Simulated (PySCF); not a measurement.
# C5H15ClOSi2: what the fields show

```xyz
24

C    -3.0495    0.8626   -0.7188
C    -2.0608   -0.2837   -0.5287
C    -2.4533   -1.1626    0.6544
O    -0.7858    0.2733   -0.3254
Si    0.7033   -0.3183   -0.5857
C     1.1392   -1.8338    0.4927
Si    1.8899    1.5857   -0.0594
C     3.6741    1.4337   -0.7463
Cl    4.4284   -0.0406   -0.0888
H    -2.7372    1.4878   -1.5513
H    -4.0441    0.4729   -0.9180
H    -3.0777    1.4733    0.1802
H    -2.0354   -0.8965   -1.4412
H    -3.4538   -1.5610    0.5098
H    -1.7545   -1.9877    0.7561
H    -2.4333   -0.5740    1.5683
H     0.8040   -0.7927   -1.9854
H     0.9033   -1.6536    1.5396
H     2.2006   -2.0556    0.4350
H     0.6055   -2.7313    0.1851
H     1.4256    2.8637   -0.6301
H     2.0737    1.8532    1.3764
H     3.7151    1.3428   -1.8288
H     4.3111    2.2618   -0.4485
```

Geometry: GFN2-xTB.

Computed with PySCF 2.14.0, PBE0/pcSseg-1, SCF density, gas phase, non-relativistic.

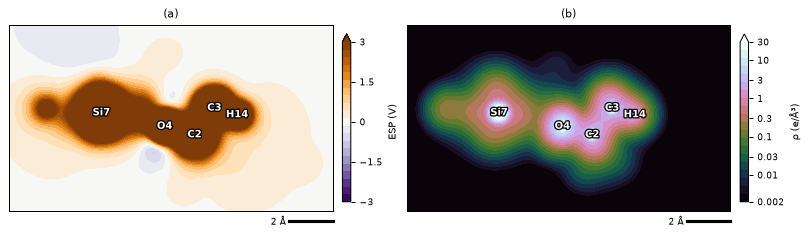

Figure 1. (a) electrostatic potential; (b) total electron density on the plane of atoms C3, C2 and O4.

Read the bonding off the picture.

- The plane passes through C, O, Si and H nuclei.
- C–O (1.41 Å): the density is about 2 e/Å³ at the midpoint, with its minimum of 1.7 e/Å³ about 0.5 Å from C.
- C–C (1.53 Å): ρ at the midpoint is about 1.7 e/Å³.
- C–H (1.09 Å): ρ at the midpoint is about 2 e/Å³.
- In this plane, outside the dense part of the molecule, the potential is most negative (−0.7 V) near O4.

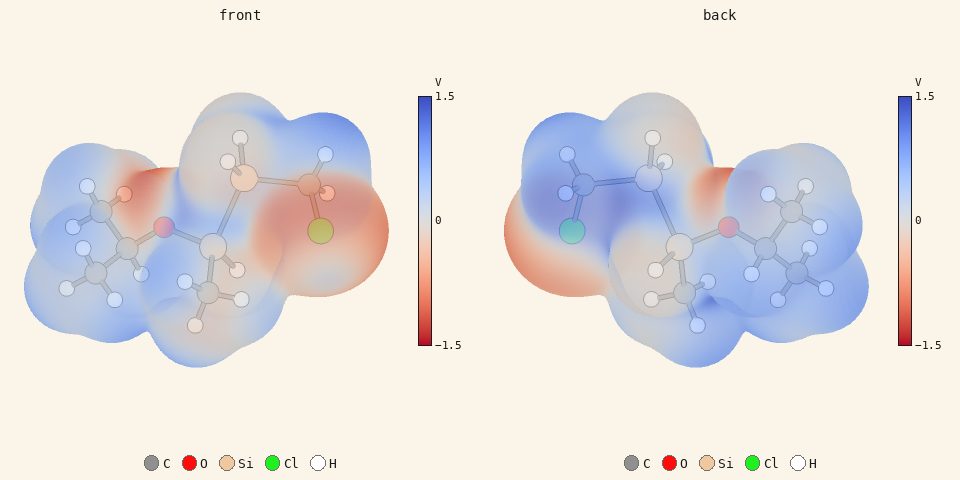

Figure 2. The molecular electrostatic potential painted on the density surface at 0.002 e/bohr³, seen from the front and from behind; the colour scale runs from red (negative) to blue (positive).

Where is the surface potential most negative and most positive?

The most negative region (about −1.0 V) lies over O4, the most positive (about +1.0 V) over Si5 and Si7.

The PBE0/pcSseg-1 NMR shielding run behind this (24 atoms in its input) took 2.6 min (wall time) on one thread of AMD EPYC, with a peak memory of 1.1 GiB. The host was shared, so the time is rough.
